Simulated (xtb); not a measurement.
# GFN0-xTB run of C3H9BN− (SMILES C=C[BH2-]NC)

What is the energy change on altering one bond length of C3H9BN− at GFN0-xTB? 

Program for the calculation: xtb 6.7.1.

### Step 1. Starting point

C3H9BN− has 14 atoms, charge -1, and is taken as a singlet. As SMILES, `C=C[BH2-]NC`. The coordinates come from a GFN2-xTB relaxation. This is one conformer, not always the lowest.

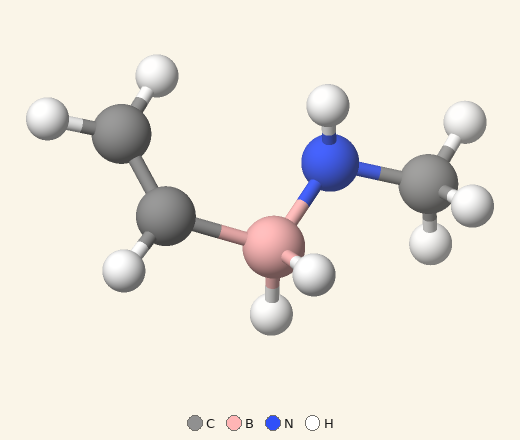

The structure, seen from a chosen angle (carbon grey, boron pink, nitrogen blue, hydrogen white).

### Step 2. Energy and forces at GFN0-xTB

The input, coord:

```
$coord
     -2.092550429582      2.914543499272      2.738364332673  c
     -2.632010546379      1.911571358626      0.509432368677  c
     -0.938381301705      0.060622414078     -1.219251295609  b
      1.575370183794     -0.673838541519      0.126554958566  n
      3.100284680061     -2.430527946971     -1.252189221961  c
     -0.302545152553      2.555155384890      3.654446866108  h
     -3.362824330555      4.159211611256      3.787748146939  h
     -4.487400347320      2.394717636910     -0.275711041583  h
     -2.222355717082     -1.855862232472     -1.703550306828  h
     -0.435770844339      1.125785441485     -3.211249398099  h
      1.152033737356     -1.439895717920      1.838117704162  h
      2.168120577306     -4.268475575782     -1.701622786181  h
      4.863890483129     -2.879507976921     -0.229261573440  h
      3.614157905131     -1.573537149453     -3.061847650686  h
$end
```

Started as:

```
$ xtb --gfn 0 --grad --json --chrg -1 -- coord | tee xtb.out
```

The program printed, shortened:

```text
* xtb version 6.7.1
[...]
          :  # basis functions                  38          :
[...]
          :  # electrons                        30          :
[...]
 Zeroth order Hamiltonian       ...        0 min,  0.000 sec ( 10.856%)
[...]
         ::                     SUMMARY                     ::
         :::::::::::::::::::::::::::::::::::::::::::::::::::::
         :: total energy             -17.086805509328 Eh    ::
         :: gradient norm              0.037944278560 Eh/a0 ::
         :: HOMO-LUMO gap              4.635921528078 eV    ::
         ::.................................................::
         :: H0 energy                -16.092159356191 Eh    ::
         :: repulsion energy           0.225387799301 Eh    ::
         :: electrostat energy        -1.177890051549 Eh    ::
         :: -> Gsolv                   0.000000000000 Eh    ::
         ::    -> Gsasa                0.000000000000 Eh    ::
         ::    -> Gshift               0.000000000000 Eh    ::
         :: dispersion energy         -0.004013632789 Eh    ::
         :: short-range corr.         -0.038130268101 Eh    ::
         :: add. restraining           0.000000000000 Eh    ::
         :: total charge              -1.000000000000 e     ::
         :::::::::::::::::::::::::::::::::::::::::::::::::::::
[...]
        15        2.0000           -0.4268714             -11.6158 (HOMO)
        16                         -0.2565044              -6.9798 (LUMO)
[...]
     #   Z          covCN         q      C6AA      α(0)
     1   6 c        2.831    -0.415    42.506    10.650
     2   6 c        2.799    -0.054    30.934     9.082
     3   5 b        3.536    -0.059    37.584     9.937
     4   7 n        2.598    -0.787    40.989     9.585
     5   6 c        3.680     0.082    21.697     6.747
     6   1 h        0.926     0.099     1.792     2.093
     7   1 h        0.924     0.027     2.635     2.539
     8   1 h        0.924    -0.025     3.531     2.939
     9   1 h        0.894    -0.005     3.153     2.779
    10   1 h        0.912     0.019     2.757     2.597
    11   1 h        0.860     0.258     0.854     1.447
    12   1 h        0.920    -0.058     4.290     3.239
    13   1 h        0.922    -0.061     4.368     3.268
    14   1 h        0.924    -0.021     3.456     2.907
[...]
     #   Z sym  total        # sym  WBO       # sym  WBO       # sym  WBO
 ---------------------------------------------------------------------------
     1   6 c    3.992 --     2 c    2.002     6 h    0.975     7 h    0.974
     2   6 c    3.858 --     1 c    2.002     8 h    0.977     3 b    0.875
     3   5 b    3.361 --     2 c    0.875    10 h    0.850     9 h    0.838
                             4 n    0.751
     4   7 n    2.764 --     5 c    1.002    11 h    0.973     3 b    0.751
     5   6 c    3.948 --     4 n    1.002    14 h    0.982    13 h    0.981
                            12 h    0.974
     6   1 h    0.990 --     1 c    0.975
     7   1 h    0.988 --     1 c    0.974
     8   1 h    0.992 --     2 c    0.977
     9   1 h    0.856 --     3 b    0.838
    10   1 h    0.871 --     3 b    0.850
    11   1 h    0.975 --     4 n    0.973
[...]
          | TOTAL ENERGY              -17.086805509328 Eh   |
          | GRADIENT NORM               0.037944278560 Eh/α |
          | HOMO-LUMO GAP               4.635921528078 eV   |
           -------------------------------------------------
[...]
```

Standard error:

```text
normal termination of xtb
```

Run time: 0.03 s. Hardware: 1 thread of Intel Xeon 6975P-C (Granite Rapids), shared host.

### Step 3. The distorted shape

The input, .CHRG:

```
-1
```

The input, .UHF:

```
0
```

The input, struc.tmol:

```
$coord
     -2.854967993467      3.792842848571      3.427700518140  c
     -3.394428110264      2.789870707926      1.198768554144  c
     -1.700798865590      0.938921763377     -0.529915110141  b
      0.812952619910      0.204460807780      0.815891144033  n
      3.100284680061     -2.430527946971     -1.252189221961  c
     -1.064962716437      3.433454734189      4.343783051575  h
     -4.125241894440      5.037510960555      4.477084332406  h
     -5.249817911205      3.273016986209      0.413625143884  h
     -2.984773280967     -0.977562883173     -1.014214121361  h
     -1.198188408223      2.004084790784     -2.521913212632  h
      0.389616173471     -0.561596368621      2.527453889629  h
      2.168120577306     -4.268475575782     -1.701622786181  h
      4.863890483129     -2.879507976921     -0.229261573440  h
      3.614157905131     -1.573537149453     -3.061847650686  h
$end
```

Started as:

```
$ xtb struc.tmol --grad --gfn 0 --json > struc.out
```

The program printed, shortened:

```text
* xtb version 6.7.1
[...]
          :  # basis functions                  38          :
[...]
          :  # electrons                        30          :
[...]
 Zeroth order Hamiltonian       ...        0 min,  0.000 sec ( 10.769%)
[...]
         ::                     SUMMARY                     ::
         :::::::::::::::::::::::::::::::::::::::::::::::::::::
         :: total energy             -16.996431522965 Eh    ::
         :: gradient norm              0.058203492718 Eh/a0 ::
         :: HOMO-LUMO gap              2.170856550150 eV    ::
         ::.................................................::
         :: H0 energy                -15.972756726062 Eh    ::
         :: repulsion energy           0.213042332196 Eh    ::
         :: electrostat energy        -1.207485205858 Eh    ::
         :: -> Gsolv                   0.000000000000 Eh    ::
         ::    -> Gsasa                0.000000000000 Eh    ::
         ::    -> Gshift               0.000000000000 Eh    ::
         :: dispersion energy         -0.003851872752 Eh    ::
         :: short-range corr.         -0.025380050489 Eh    ::
         :: add. restraining           0.000000000000 Eh    ::
         :: total charge              -1.000000000000 e     ::
         :::::::::::::::::::::::::::::::::::::::::::::::::::::
[...]
        15        2.0000           -0.4315386             -11.7428 (HOMO)
        16                         -0.3517611              -9.5719 (LUMO)
[...]
          | TOTAL ENERGY              -16.996431522965 Eh   |
          | GRADIENT NORM               0.058203492718 Eh/α |
          | HOMO-LUMO GAP               2.170856550150 eV   |
           -------------------------------------------------
[...]
```

Standard error:

```text
normal termination of xtb
```

It took 0.03 s on 1 thread of Intel Xeon 6975P-C (Granite Rapids), shared host.

### Step 4. Summary of results

At GFN0-xTB:

| quantity | value |
| --- | --- |
| first shape: total energy | -17.08681 Eh |
| first shape: HOMO energy | -11.62 eV |
| first shape: LUMO energy | -6.98 eV |
| first shape: HOMO–LUMO gap | 4.64 eV |
| first shape: dispersion energy | -10.54 kJ/mol |
| first shape: largest force on an atom | 1.209 eV/Å |
| first shape: mean polarisability (D4 model) | 69.8 bohr³ |
| distorted shape: total energy | -16.99643 Eh |
| distorted shape: HOMO energy | -11.74 eV |
| distorted shape: LUMO energy | -9.57 eV |
| distorted shape: HOMO–LUMO gap | 2.17 eV |
| distorted shape: dispersion energy | -10.11 kJ/mol |
| distorted shape: largest force on an atom | 1.801 eV/Å |
| distorted shape: mean polarisability (D4 model) | 71.0 bohr³ |
| energy change with the N4–C5 bond stretched from 1.431 to 2.146 Å | 2.459 eV |

With the N4–C5 bond stretched from 1.431 to 2.146 Å the energy rises by 2.46 eV (57 kcal/mol). The first shape isn't relaxed at this level, so the change isn't measured from a minimum. The largest force (first shape) is 1.21 eV/Å: the shape isn't a stationary point for this species at this level.
